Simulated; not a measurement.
# C₆H₉ radical: geometry at several levels

The task, for C₆H₉ radical: geometry at several levels. Spin multiplicity 2.

Method: the levels named in each step.

### 1 Starting point

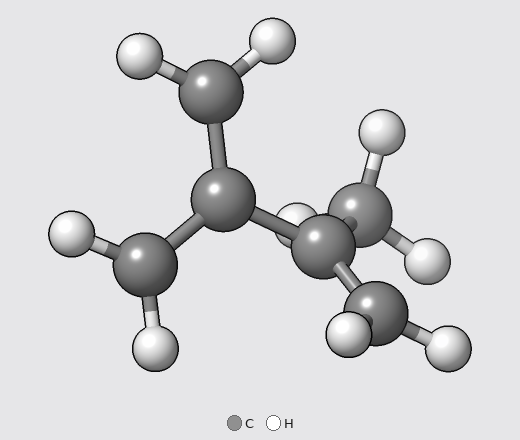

The starting structure, seen from a chosen angle (carbon grey, hydrogen white).

Structure file:

```xyz
15

C    -1.1701   -1.4636    0.2185
C    -0.7353   -0.1584    0.1303
C    -1.6072    0.9071    0.1959
C     0.7183    0.0961   -0.0404
C     1.6070   -0.4484    0.7779
C     1.1079    0.9851   -1.1827
H    -2.2142   -1.6915    0.3400
H    -0.4829   -2.2868    0.1535
H    -2.6617    0.7462    0.3318
H    -1.2653    1.9241    0.1465
H     2.6646   -0.2768    0.6641
H     1.3080   -1.0739    1.6021
H     0.6469    0.6334   -2.1050
H     2.1877    1.0006   -1.3080
H     0.7644    2.0043   -1.0105
```

### 2 A rough first relaxation, PBE-D4/def2-SVP

This run stands in another session on the same molecule. It ended at:

```xyz
15

C    -1.1903   -1.4605    0.4804
C    -0.7415   -0.1767    0.1297
C    -1.6577    0.8656   -0.0561
C     0.7253    0.0721   -0.0677
C     1.6551   -0.6203    0.6286
C     1.1273    1.1361   -1.0590
H    -2.2602   -1.6459    0.6609
H    -0.5013   -2.3139    0.5499
H    -2.7344    0.6904    0.0906
H    -1.3451    1.8817   -0.3327
H     2.7306   -0.4472    0.4659
H     1.3767   -1.3632    1.3914
H     0.6447    0.9724   -2.0465
H     2.2251    1.1588   -1.2007
H     0.8136    2.1478   -0.7206
```

### 3 Relaxation, HF/STO-3G

File input.yaml:

```yaml
crystal:
  periodic: [false, false, false]
  atoms:
    - { symbol: C, position_ang: [-1.19029539, -1.46045581, 0.48043236] }
    - { symbol: C, position_ang: [-0.74150531, -0.17670357, 0.12969682] }
    - { symbol: C, position_ang: [-1.65773939, 0.86558351, -0.05612459] }
    - { symbol: C, position_ang: [0.72534731, 0.07212596, -0.06770199] }
    - { symbol: C, position_ang: [1.65511997, -0.62032309, 0.62858141] }
    - { symbol: C, position_ang: [1.1272535, 1.13611072, -1.05901164] }
    - { symbol: H, position_ang: [-2.26022983, -1.64589353, 0.66087462] }
    - { symbol: H, position_ang: [-0.50131281, -2.31390379, 0.54994856] }
    - { symbol: H, position_ang: [-2.73442028, 0.69044711, 0.09055848] }
    - { symbol: H, position_ang: [-1.34508591, 1.88172821, -0.33268205] }
    - { symbol: H, position_ang: [2.73057462, -0.4471809, 0.46585177] }
    - { symbol: H, position_ang: [1.37670906, -1.36315748, 1.39144628] }
    - { symbol: H, position_ang: [0.64473988, 0.97240841, -2.04653182] }
    - { symbol: H, position_ang: [2.22510056, 1.15877102, -1.20065817] }
    - { symbol: H, position_ang: [0.81363403, 2.14783321, -0.72062005] }
magnetization:
  spin_polarized: true
  initial_magnetization: 1
basis:
  gaussian: { orbitals: STO-3G }
hamiltonian:
  xc: hf
relax:
  f_tol: 0.004
  max_steps: 150
```

Launch:

```sh
dft run input.yaml --threads 4 --pin off --max-ram 10240MiB --backend cpu --events-out ev --progress --plain --runs-dir out
```

The program printed, cut to the lines that bear on the results:

```text
Warning: RAYON_NUM_THREADS=4 ignored (pool sized by the plan → 4); use --threads N
[...]
Functional definition: HF
[...]
595 factors; integrals over basis functions are off by at most 1.4e-5 eV
[...]
mean field -6247.30743607 eV, -229.5843136983 hartree, gradient 2.0e-5 eV, S^2 1.504523; 2 other end points of the search recorded, 0 dependent functions left out
[...]
reference -6247.30743607 eV, -229.5843136983 hartree; 23, 22 occupied and 16, 17 virtual orbitals, 595 factors
relax step   1: F+E_penalty+E_count = -6247.30743607 eV  Δ(F+E_penalty+E_count) = +0.000e0 eV  max|allowed force component| = 1.531e0 eV/Å  Δτ_max = 0.0000 Å  (149 SCF iters, accepted)
[...]
relax step   5: F+E_penalty+E_count = -6247.47291161 eV  Δ(F+E_penalty+E_count) = -1.185e-2 eV  max|allowed force component| = 9.301e-2 eV/Å  Δτ_max = 0.0716 Å  (39 SCF iters, accepted)
[...]
relax step   9: F+E_penalty+E_count = -6247.48627191 eV  Δ(F+E_penalty+E_count) = -1.485e-3 eV  max|allowed force component| = 9.836e-2 eV/Å  Δτ_max = 0.0733 Å  (37 SCF iters, accepted)
[...]
relax step  13: F+E_penalty+E_count = -6247.49171517 eV  Δ(F+E_penalty+E_count) = -3.814e-4 eV  max|allowed force component| = 5.154e-2 eV/Å  Δτ_max = 0.0255 Å  (30 SCF iters, accepted)
[...]
relax step  17: F+E_penalty+E_count = -6247.49196967 eV  Δ(F+E_penalty+E_count) = -1.075e-5 eV  max|allowed force component| = 9.159e-3 eV/Å  Δτ_max = 0.0082 Å  (32 SCF iters, accepted)
[...]
reference -6247.49197484 eV, -229.5910953731 hartree; 23, 22 occupied and 16, 17 virtual orbitals, 595 factors
Total energy: -6247.49197484 eV, -229.5910953731 hartree
Atom 0 at    -1.206764    -1.341507     0.808093 Å, force     0.001566    -0.001355     0.001056 eV/Å
Atom 1 at    -0.734530    -0.189590     0.115698 Å, force    -0.000995    -0.000592    -0.000448 eV/Å
Atom 2 at    -1.700072     0.737592    -0.367587 Å, force     0.001134     0.000002    -0.000321 eV/Å
Atom 3 at     0.711401     0.047666    -0.101336 Å, force     0.000848     0.000391     0.000249 eV/Å
Atom 4 at     1.691836    -0.818861     0.345983 Å, force    -0.001798    -0.002739     0.001321 eV/Å
Atom 5 at     1.141275     1.308920    -0.854821 Å, force     0.001625    -0.000109     0.000122 eV/Å
Atom 6 at    -2.267621    -1.489339     0.952109 Å, force     0.000162    -0.000056    -0.000003 eV/Å
Atom 7 at    -0.548781    -2.096535     1.208706 Å, force    -0.001725     0.002095    -0.001140 eV/Å
Atom 8 at    -2.753786     0.559345    -0.206575 Å, force    -0.000276     0.000010     0.000232 eV/Å
Atom 9 at    -1.430553     1.635055    -0.901807 Å, force    -0.000193    -0.000552     0.000462 eV/Å
Atom 10 at     2.736747    -0.609487     0.167182 Å, force     0.000519    -0.000009     0.000042 eV/Å
Atom 11 at     1.472354    -1.727853     0.883939 Å, force     0.000891     0.002726    -0.001439 eV/Å
Atom 12 at     0.725433     1.327163    -1.859031 Å, force    -0.000516     0.000301    -0.000304 eV/Å
Atom 13 at     2.222180     1.348303    -0.936894 Å, force    -0.000786    -0.000416     0.000198 eV/Å
Atom 14 at     0.808771     2.206518    -0.339600 Å, force    -0.000456     0.000302    -0.000028 eV/Å
Dipole moment:     0.003592     0.025737    -0.015119 e Å
```

It took 9.4 s on 4 threads of AMD EPYC 7R43 (Zen 3), shared host; peak memory 0.11 GiB.

The steps of the relaxation:

| step | E - E(step 1) (eV) | largest force component (eV/Å) |
| --- | --- | --- |
| 1 | 0.0000 | 1.5308 |
| 2 | -0.1385 | 0.6202 |
| 3 | -0.1536 | 0.2579 |
| 4 | -0.1503 | 0.4900 |
| 5 | -0.1655 | 0.0930 |
| 6 | -0.1728 | 0.1128 |
| 7 | -0.1569 | 0.5495 |
| 8 | -0.1774 | 0.0366 |
| 9 | -0.1788 | 0.0984 |
| 10 | -0.1819 | 0.0821 |
| 11 | -0.1831 | 0.0721 |
| 12 | -0.1839 | 0.0689 |
| 13 | -0.1843 | 0.0515 |
| 14 | -0.1845 | 0.0252 |
| 15 | -0.1845 | 0.0194 |
| 16 | -0.1845 | 0.0130 |
| 17 | -0.1845 | 0.0092 |
| 18 | -0.1845 | 0.0058 |
| 19 | -0.1845 | 0.0027 |

Step 1 is the start. Steps 4, 7 were tried and not accepted.

Before: Bond lengths: C1–C2 1.404 Å, C2–C3 1.400 Å, C2–C4 1.501 Å, C4–C5 1.352 Å, C4–C6 1.509 Å, C1–H7 1.101 Å, C1–H8 1.099 Å, C3–H9 1.101 Å, C3–H10 1.099 Å, C5–H11 1.101 Å, C5–H12 1.101 Å, C6–H13 1.111 Å, C6–H14 1.107 Å, C6–H15 1.112 Å. Angles (14 of 21 angles, heavy atoms first): C1–C2–C3 120.3°, C1–C2–C4 119.8°, C3–C2–C4 119.9°, C2–C4–C5 121.3°, C2–C4–C6 117.6°, C5–C4–C6 121.1°, C2–C1–H7 120.4°, C2–C1–H8 121.7°, C2–C3–H9 120.3°, C2–C3–H10 122.4°, C4–C5–H11 121.0°, C4–C5–H12 121.9°, C4–C6–H13 111.4°, C4–C6–H14 111.3°.

After: Bond lengths: C1–C2 1.425 Å, C2–C3 1.423 Å, C2–C4 1.481 Å, C4–C5 1.383 Å, C4–C6 1.531 Å, C1–H7 1.081 Å, C1–H8 1.079 Å, C3–H9 1.081 Å, C3–H10 1.079 Å, C5–H11 1.081 Å, C5–H12 1.079 Å, C6–H13 1.087 Å, C6–H14 1.085 Å, C6–H15 1.087 Å. Angles (14 of 21 angles, heavy atoms first): C1–C2–C3 117.8°, C1–C2–C4 121.6°, C3–C2–C4 120.5°, C2–C4–C5 123.0°, C2–C4–C6 118.6°, C5–C4–C6 118.5°, C2–C1–H7 120.1°, C2–C1–H8 123.0°, C2–C3–H9 120.2°, C2–C3–H10 122.7°, C4–C5–H11 120.7°, C4–C5–H12 123.0°, C4–C6–H13 111.2°, C4–C6–H14 110.3°.

### 4 Relaxation, HF/6-31G*

input.yaml, as its differences from that of step 3:

```diff
@@ -22,3 +22,3 @@
 basis:
-  gaussian: { orbitals: STO-3G }
+  gaussian: { orbitals: "6-31G*" }
 hamiltonian:
```

Launch:

```sh
dft run input.yaml --threads 4 --pin off --max-ram 10240MiB --backend cpu --events-out ev --progress --plain --runs-dir out
```

The program printed, cut to the lines that bear on the results:

```text
Warning: RAYON_NUM_THREADS=4 ignored (pool sized by the plan → 4); use --threads N
[...]
[... 1 set-up line as earlier in the session ...]
[...]
1295 factors; integrals over basis functions are off by at most 4.5e-4 eV
[...]
mean field -6323.47153701 eV, -232.3832927822 hartree, gradient 2.5e-5 eV, S^2 1.225511; 0 other end points of the search recorded, 0 dependent functions left out
[...]
reference -6323.47153701 eV, -232.3832927822 hartree; 23, 22 occupied and 85, 86 virtual orbitals, 1295 factors
relax step   1: F+E_penalty+E_count = -6323.47153701 eV  Δ(F+E_penalty+E_count) = +0.000e0 eV  max|allowed force component| = 9.312e-1 eV/Å  Δτ_max = 0.0000 Å  (74 SCF iters, accepted)
[...]
relax step   4: F+E_penalty+E_count = -6323.59587046 eV  Δ(F+E_penalty+E_count) = -1.740e-3 eV  max|allowed force component| = 4.579e-2 eV/Å  Δτ_max = 0.0592 Å  (47 SCF iters, accepted)
[...]
Atom 5 at     1.129477     1.209594    -0.972696 Å, force    -0.001302     0.001247    -0.000107 eV/Å
Atom 6 at    -2.249475    -1.569758     0.782449 Å, force    -0.000355    -0.000332     0.000233 eV/Å
Atom 7 at    -0.549154    -2.247963     0.812651 Å, force    -0.000209     0.000040     0.000117 eV/Å
Atom 8 at    -2.717827     0.627331    -0.048211 Å, force    -0.001119    -0.000237     0.000317 eV/Å
Atom 9 at    -1.390295     1.768134    -0.577637 Å, force     0.001328    -0.000445    -0.000066 eV/Å
Atom 10 at     2.709580    -0.496889     0.347257 Å, force     0.000361    -0.000022    -0.000072 eV/Å
Atom 11 at     1.436815    -1.488937     1.197276 Å, force     0.000022    -0.000415    -0.000453 eV/Å
Atom 12 at     0.640707     1.159213    -1.940604 Å, force    -0.001488    -0.000233     0.000421 eV/Å
Atom 13 at     2.200034     1.197146    -1.135835 Å, force     0.000395     0.000249     0.000283 eV/Å
Atom 14 at     0.877419     2.169314    -0.530381 Å, force     0.000011    -0.000722    -0.000665 eV/Å
Dipole moment:    -0.005156     0.032117    -0.026047 e Å
```

Run time: 19 s. Hardware: 4 threads of AMD EPYC 7R43 (Zen 3), shared host; peak memory 0.36 GiB.

Step by step:

```
step  E - E(step 1) (eV)  largest force component (eV/Å)
   1              0.0000                          0.9312
   2             -0.1159                          0.2947
   3             -0.1226                          0.1038
   4             -0.1243                          0.0458
   5             -0.1268                          0.0414
   6             -0.1280                          0.0748
   7             -0.1288                          0.0387
   8             -0.1291                          0.0210
   9             -0.1294                          0.0497
  10             -0.1295                          0.0334
  11             -0.1295                          0.0121
  12             -0.1295                          0.0069
  13             -0.1295                          0.0030
```

Step 1 is the start.

Before: Bond lengths: C1–C2 1.404 Å, C2–C3 1.400 Å, C2–C4 1.501 Å, C4–C5 1.352 Å, C4–C6 1.509 Å, C1–H7 1.101 Å, C1–H8 1.099 Å, C3–H9 1.101 Å, C3–H10 1.099 Å, C5–H11 1.101 Å, C5–H12 1.101 Å, C6–H13 1.111 Å, C6–H14 1.107 Å, C6–H15 1.112 Å. Angles (14 of 21 angles, heavy atoms first): C1–C2–C3 120.3°, C1–C2–C4 119.8°, C3–C2–C4 119.9°, C2–C4–C5 121.3°, C2–C4–C6 117.6°, C5–C4–C6 121.1°, C2–C1–H7 120.4°, C2–C1–H8 121.7°, C2–C3–H9 120.3°, C2–C3–H10 122.4°, C4–C5–H11 121.0°, C4–C5–H12 121.9°, C4–C6–H13 111.4°, C4–C6–H14 111.3°.

After: Bond lengths: C1–C2 1.407 Å, C2–C3 1.401 Å, C2–C4 1.480 Å, C4–C5 1.352 Å, C4–C6 1.514 Å, C1–H7 1.074 Å, C1–H8 1.072 Å, C3–H9 1.075 Å, C3–H10 1.072 Å, C5–H11 1.075 Å, C5–H12 1.073 Å, C6–H13 1.085 Å, C6–H14 1.083 Å, C6–H15 1.086 Å. Angles (14 of 21 angles, heavy atoms first): C1–C2–C3 118.6°, C1–C2–C4 121.2°, C3–C2–C4 120.3°, C2–C4–C5 122.4°, C2–C4–C6 118.3°, C5–C4–C6 119.3°, C2–C1–H7 120.1°, C2–C1–H8 122.7°, C2–C3–H9 120.3°, C2–C3–H10 122.9°, C4–C5–H11 120.9°, C4–C5–H12 122.9°, C4–C6–H13 111.5°, C4–C6–H14 110.6°.

### 5 Relaxation, LDA/def2-SVP

input.yaml, as its differences from that of step 4:

```diff
@@ -22,5 +22,5 @@
 basis:
-  gaussian: { orbitals: "6-31G*" }
+  gaussian: { orbitals: def2-SVP }
 hamiltonian:
-  xc: hf
+  xc: lda
 relax:
```

Launch:

```sh
dft run input.yaml --threads 4 --pin off --max-ram 10240MiB --backend cpu --events-out ev --progress --plain --runs-dir out
```

The program printed, cut to the lines that bear on the results:

```text
Warning: RAYON_NUM_THREADS=4 ignored (pool sized by the plan → 4); use --threads N
[...]
Functional definition: SPW92
[...]
1470 factors; their error is unknown
[...]
mean field -6301.65002283 eV, -231.5813669272 hartree, gradient 7.7e-5 eV, S^2 0.759119; 0 other end points of the search recorded, 0 dependent functions left out
[...]
reference -6301.65005484 eV, -231.5813681036 hartree; 23, 22 occupied and 106, 107 virtual orbitals, 1470 factors
relax step   1: F+E_penalty+E_count = -6301.65002283 eV  Δ(F+E_penalty+E_count) = +0.000e0 eV  max|allowed force component| = 5.655e-1 eV/Å  Δτ_max = 0.0000 Å  (32 SCF iters, accepted)
[...]
relax step   4: F+E_penalty+E_count = -6301.67654531 eV  Δ(F+E_penalty+E_count) = -2.898e-4 eV  max|allowed force component| = 7.937e-2 eV/Å  Δτ_max = 0.0319 Å  (34 SCF iters, accepted)
[...]
Atom 5 at     1.108868     1.198206    -0.960779 Å, force     0.000147    -0.000319    -0.000331 eV/Å
Atom 6 at    -2.255436    -1.569843     0.799337 Å, force     0.000231    -0.000040    -0.000132 eV/Å
Atom 7 at    -0.489152    -2.243471     0.813816 Å, force     0.000253     0.000371    -0.000272 eV/Å
Atom 8 at    -2.721977     0.646454    -0.051214 Å, force     0.000004     0.000042    -0.000381 eV/Å
Atom 9 at    -1.325618     1.786555    -0.608213 Å, force    -0.000323    -0.000082    -0.000139 eV/Å
Atom 10 at     2.727518    -0.516676     0.340614 Å, force    -0.000292     0.000593     0.000435 eV/Å
Atom 11 at     1.385099    -1.522845     1.200686 Å, force    -0.000535     0.000023    -0.000601 eV/Å
Atom 12 at     0.620377     1.132367    -1.958631 Å, force    -0.000413    -0.000064    -0.000548 eV/Å
Atom 13 at     2.207443     1.238624    -1.105072 Å, force     0.000373     0.000244     0.000083 eV/Å
Atom 14 at     0.789919     2.171420    -0.522735 Å, force    -0.000147     0.000691    -0.000278 eV/Å
Dipole moment:     0.011294     0.060727    -0.046841 e Å
```

It took 15 s on 4 threads of AMD EPYC 7R43 (Zen 3), shared host; peak memory 0.2 GiB.

The steps of the relaxation:

| step | energy from step 1 (eV) | largest force component (eV/Å) |
| --- | --- | --- |
| 1 | 0.0000 | 0.5655 |
| 2 | -0.0238 | 0.1735 |
| 3 | -0.0262 | 0.0601 |
| 4 | -0.0265 | 0.0794 |
| 5 | -0.0280 | 0.0474 |
| 6 | -0.0290 | 0.0670 |
| 7 | -0.0302 | 0.0792 |
| 8 | -0.0307 | 0.0660 |
| 9 | -0.0305 | 0.1200 |
| 10 | -0.0309 | 0.0099 |
| 11 | -0.0310 | 0.0166 |
| 12 | -0.0310 | 0.0061 |
| 13 | -0.0310 | 0.0017 |

Step 1 is the start. Step 9 was tried and not accepted.

Before: Bond lengths: C1–C2 1.404 Å, C2–C3 1.400 Å, C2–C4 1.501 Å, C4–C5 1.352 Å, C4–C6 1.509 Å, C1–H7 1.101 Å, C1–H8 1.099 Å, C3–H9 1.101 Å, C3–H10 1.099 Å, C5–H11 1.101 Å, C5–H12 1.101 Å, C6–H13 1.111 Å, C6–H14 1.107 Å, C6–H15 1.112 Å. Angles (14 of 21 angles, heavy atoms first): C1–C2–C3 120.3°, C1–C2–C4 119.8°, C3–C2–C4 119.9°, C2–C4–C5 121.3°, C2–C4–C6 117.6°, C5–C4–C6 121.1°, C2–C1–H7 120.4°, C2–C1–H8 121.7°, C2–C3–H9 120.3°, C2–C3–H10 122.4°, C4–C5–H11 121.0°, C4–C5–H12 121.9°, C4–C6–H13 111.4°, C4–C6–H14 111.3°.

After: Bond lengths: C1–C2 1.395 Å, C2–C3 1.388 Å, C2–C4 1.485 Å, C4–C5 1.344 Å, C4–C6 1.490 Å, C1–H7 1.103 Å, C1–H8 1.102 Å, C3–H9 1.103 Å, C3–H10 1.102 Å, C5–H11 1.104 Å, C5–H12 1.103 Å, C6–H13 1.113 Å, C6–H14 1.109 Å, C6–H15 1.114 Å. Angles (14 of 21 angles, heavy atoms first): C1–C2–C3 120.1°, C1–C2–C4 120.4°, C3–C2–C4 119.5°, C2–C4–C5 121.7°, C2–C4–C6 117.4°, C5–C4–C6 120.9°, C2–C1–H7 120.1°, C2–C1–H8 121.8°, C2–C3–H9 120.2°, C2–C3–H10 122.1°, C4–C5–H11 120.7°, C4–C5–H12 121.9°, C4–C6–H13 111.6°, C4–C6–H14 111.3°.

### 6 Relaxation, PBE-D4/def2-SVP

input.yaml, as its differences from that of step 5:

```diff
@@ -24,3 +24,4 @@
 hamiltonian:
-  xc: lda
+  xc: pbe
+  dispersion: d4
 relax:
```

Launch:

```sh
dft run input.yaml --threads 4 --pin off --max-ram 10240MiB --backend cpu --events-out ev --progress --plain --runs-dir out
```

The program printed, cut to the lines that bear on the results:

```text
Warning: RAYON_NUM_THREADS=4 ignored (pool sized by the plan → 4); use --threads N
[...]
Functional definition: PBE
[...]
1470 factors; their error is unknown
[...]
mean field -6353.16410078 eV, -233.4744743744 hartree, gradient 7.7e-5 eV, S^2 0.770652; 0 other end points of the search recorded, 0 dependent functions left out
[...]
reference -6353.16413545 eV, -233.4744756485 hartree; 23, 22 occupied and 106, 107 virtual orbitals, 1470 factors
relax step   1: F+E_penalty+E_count = -6353.49355100 eV  Δ(F+E_penalty+E_count) = +0.000e0 eV  max|allowed force component| = 2.807e-2 eV/Å  Δτ_max = 0.0000 Å  (34 SCF iters, accepted)
[...]
relax step   4: F+E_penalty+E_count = -6353.49364271 eV  Δ(F+E_penalty+E_count) = -1.266e-5 eV  max|allowed force component| = 5.157e-3 eV/Å  Δτ_max = 0.0038 Å  (29 SCF iters, accepted)
[...]
Atom 5 at     1.126662     1.137861    -1.057291 Å, force    -0.000805    -0.003368    -0.000397 eV/Å
Atom 6 at    -2.260013    -1.645238     0.663969 Å, force    -0.000527    -0.000724     0.000244 eV/Å
Atom 7 at    -0.500759    -2.312769     0.556854 Å, force    -0.000202    -0.000943     0.000219 eV/Å
Atom 8 at    -2.734595     0.689463     0.085918 Å, force    -0.000205     0.000107    -0.000179 eV/Å
Atom 9 at    -1.344862     1.878927    -0.341240 Å, force    -0.000221     0.000361    -0.000009 eV/Å
Atom 10 at     2.730715    -0.444905     0.467348 Å, force     0.000506    -0.000125    -0.000167 eV/Å
Atom 11 at     1.376956    -1.368009     1.386108 Å, force     0.000847    -0.000886     0.000179 eV/Å
Atom 12 at     0.637661     0.981313    -2.041595 Å, force     0.000718     0.002068    -0.002163 eV/Å
Atom 13 at     2.223214     1.155590    -1.205202 Å, force     0.001991    -0.000860    -0.000540 eV/Å
Atom 14 at     0.821607     2.148826    -0.711796 Å, force    -0.001622     0.002303     0.001128 eV/Å
Dipole moment:     0.000833     0.056229    -0.052026 e Å
```

Run time: 12 s. Hardware: 4 threads of AMD EPYC 7R43 (Zen 3), shared host; peak memory 0.22 GiB.

Step by step:

| step | E - E(step 1) (eV) | largest force component (eV/Å) |
| --- | --- | --- |
| 1 | 0.0000 | 0.0281 |
| 2 | 0.0000 | 0.0169 |
| 3 | -0.0001 | 0.0079 |
| 4 | -0.0001 | 0.0052 |
| 5 | -0.0001 | 0.0034 |

Step 1 is the start. Step 2 was tried and not accepted.

Before: Bond lengths: C1–C2 1.404 Å, C2–C3 1.400 Å, C2–C4 1.501 Å, C4–C5 1.352 Å, C4–C6 1.509 Å, C1–H7 1.101 Å, C1–H8 1.099 Å, C3–H9 1.101 Å, C3–H10 1.099 Å, C5–H11 1.101 Å, C5–H12 1.101 Å, C6–H13 1.111 Å, C6–H14 1.107 Å, C6–H15 1.112 Å. Angles (14 of 21 angles, heavy atoms first): C1–C2–C3 120.3°, C1–C2–C4 119.8°, C3–C2–C4 119.9°, C2–C4–C5 121.3°, C2–C4–C6 117.6°, C5–C4–C6 121.1°, C2–C1–H7 120.4°, C2–C1–H8 121.7°, C2–C3–H9 120.3°, C2–C3–H10 122.4°, C4–C5–H11 121.0°, C4–C5–H12 121.9°, C4–C6–H13 111.4°, C4–C6–H14 111.3°.

After: Bond lengths: C1–C2 1.404 Å, C2–C3 1.400 Å, C2–C4 1.501 Å, C4–C5 1.352 Å, C4–C6 1.509 Å, C1–H7 1.101 Å, C1–H8 1.099 Å, C3–H9 1.101 Å, C3–H10 1.098 Å, C5–H11 1.101 Å, C5–H12 1.100 Å, C6–H13 1.110 Å, C6–H14 1.107 Å, C6–H15 1.111 Å. Angles (14 of 21 angles, heavy atoms first): C1–C2–C3 120.3°, C1–C2–C4 119.8°, C3–C2–C4 119.9°, C2–C4–C5 121.3°, C2–C4–C6 117.6°, C5–C4–C6 121.1°, C2–C1–H7 120.4°, C2–C1–H8 121.7°, C2–C3–H9 120.3°, C2–C3–H10 122.4°, C4–C5–H11 121.0°, C4–C5–H12 121.9°, C4–C6–H13 111.4°, C4–C6–H14 111.3°.

### 7 Geometries side by side

```tsv
level	C1–C2 (Å)	C2–C3 (Å)	C2–C4 (Å)	rotational constants (MHz)	dipole (D)	CPU time
HF/STO-3G	1.4245	1.4232	1.4813	4972.7, 3305.8, 2010.3	0.14	31 s
HF/6-31G*	1.4070	1.4014	1.4802	5079.7, 3330.4, 2075.8	0.20	68 s
LDA/def2-SVP	1.3949	1.3880	1.4851	5072.1, 3410.5, 2103.5	0.37	55 s
PBE-D4/def2-SVP	1.4045	1.4003	1.5008	4982.4, 3262.6, 2107.4	0.37	44 s
```

Constants are for the commonest isotopes at the equilibrium geometry; times are CPU times of the relaxations.

### 8 What came out

| quantity | value |
| --- | --- |
| C1–C2 at PBE-D4/def2-SVP | 1.404 Å |
| C2–C3 at PBE-D4/def2-SVP | 1.400 Å |
| C2–C4 at PBE-D4/def2-SVP | 1.501 Å |

The C1–C2 distance spreads over 0.030 Å, from LDA/def2-SVP (shortest) to HF/STO-3G. <S²> exceeds the pure value by up to 0.87: some mean fields break spin symmetry, which blurs their results.
